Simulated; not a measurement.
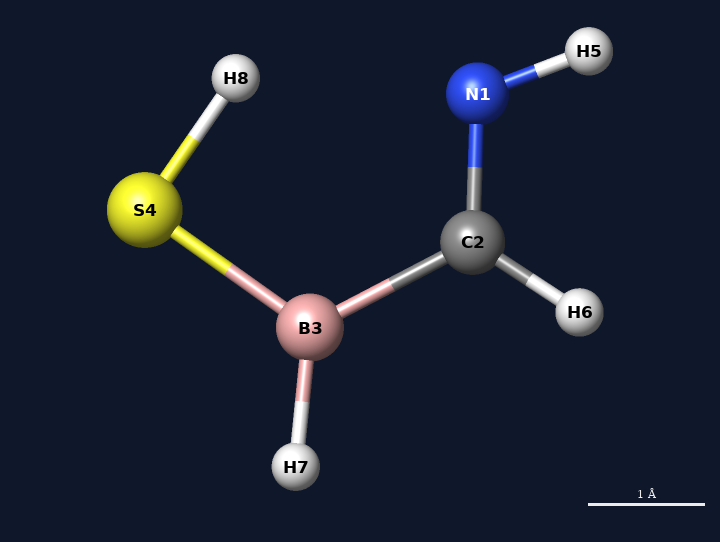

The geometry was computed by an optimisation with PBE-D4/def2-SVP. No frequency run is at hand to confirm it as a minimum.

### What is the geometry at C2?

C2 has 3 neighbours (N1 at 1.29, B3 at 1.59, H6 at 1.12 Å); the arrangement is trigonal planar.

### Describe the coordination of atom 3.

B3 has 3 neighbours (C2 at 1.59, S4 at 1.77, H7 at 1.21 Å); the arrangement is trigonal planar.

### How are the neighbours of atom 1 arranged?

N1 has 2 neighbours (C2 at 1.29, H5 at 1.04 Å); the arrangement is bent.

### What is the geometry at S4?

S4 has 2 neighbours (B3 at 1.77, H8 at 1.39 Å); the arrangement is bent.

### What is the dihedral angle N1–C2–B3–S4?

0° in size, that is syn (eclipsed).

Run time: the run behind this (8 atoms in its input) took 17 s on 2 threads of Arm Neoverse V1. The host was shared, and the program was a development build.
